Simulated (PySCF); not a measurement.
**C₆H₁₀Cl₂OSi (SMILES C=C[C@](C=O)(C[SiH3])C(Cl)Cl): density, localisation and related maps**

The calculation's input:

```
{"job": {"kind": "nmr", "xc": "PBE0", "basis": "pcSseg-1"}, "charge": 0, "multiplicity": 1}
C      2.440082    -0.704490    -0.887348
C      1.539626     0.260757    -0.906833
C      0.327008     0.317071    -0.012954
C      0.687742     0.145410     1.453200
O     -0.062388     0.383309     2.355459
C     -0.632122    -0.843520    -0.358309
Si    -2.309167    -0.923791     0.559562
C     -0.382895     1.665110    -0.138684
Cl    -1.041120     1.920651    -1.761153
Cl     0.757260     2.981760     0.246761
H      3.279247    -0.698795    -1.560461
H      2.382938    -1.543240    -0.212706
H      1.634204     1.071311    -1.614655
H      1.702243    -0.251355     1.630806
H     -0.819929    -0.801280    -1.432895
H     -0.092160    -1.775369    -0.179903
H     -2.138056    -1.074144     1.998112
H     -3.111239     0.254780     0.233749
H     -2.959522    -2.117080     0.012852
H     -1.206898     1.743580     0.572364
```

Run with:

```sh
OMP_NUM_THREADS=1 python probes_run.py task.json out
```

Geometry: GFN2-xTB.

Theory: PySCF, PBE0/pcSseg-1, SCF density, gas phase, non-relativistic.

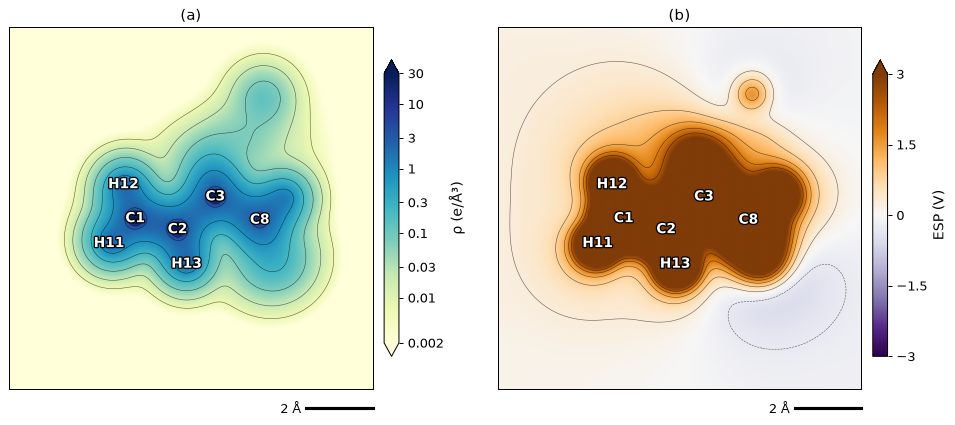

Figure 1. (a) electron density; (b) molecular electrostatic potential on the plane of atoms C1, C2 and H13.

Read the bonding off the picture.

Atoms in the plane: C and H.
C–C (1.32 Å): the density is about 2.3 e/Å³ at the midpoint.
C–H (1.08 Å): ρ is about 2 e/Å³ halfway.
C–C (1.51 Å): the density is about 1.7 e/Å³ at the midpoint.
In this plane, outside the dense part of the molecule, the potential is most negative (−0.5 V) near Cl9, which lies off the plane.

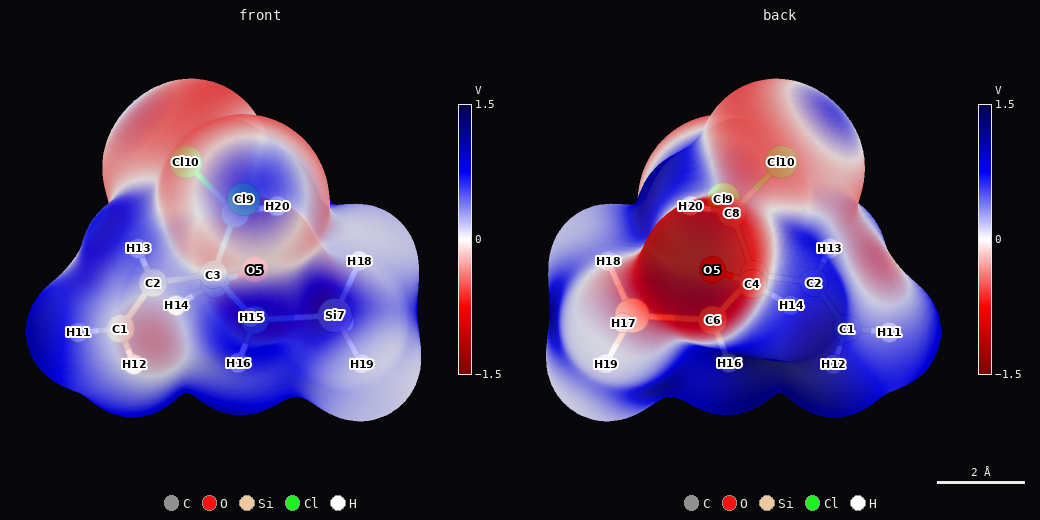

Figure 2. The molecular electrostatic potential painted on the density surface at 0.002 e/bohr³, seen from the front and from behind; the colour scale runs from red (negative) to blue (positive).

Describe the electrostatic potential map.

The most negative region (about −1.3 V) lies over O5, the most positive (about +1.4 V) over C4, H12 and H16. Cl9 shows a σ-hole: about +0.6 V at the tip opposite its bond, against about 0.0 V on its flanks. Cl10 shows a σ-hole: about +0.5 V at the tip opposite its bond, against about −0.3 V on its flanks. O5 is a likely acceptor of a hydrogen bond.

How polar is the molecule by this calculation?

Its dipole moment is 2.63 D.

The PBE0/pcSseg-1 NMR shielding run behind this (20 atoms in its input) took 2.3 min of wall time on one thread of Arm Neoverse N1, with a peak memory of 1.1 GiB. The host was shared, so the time is rough.
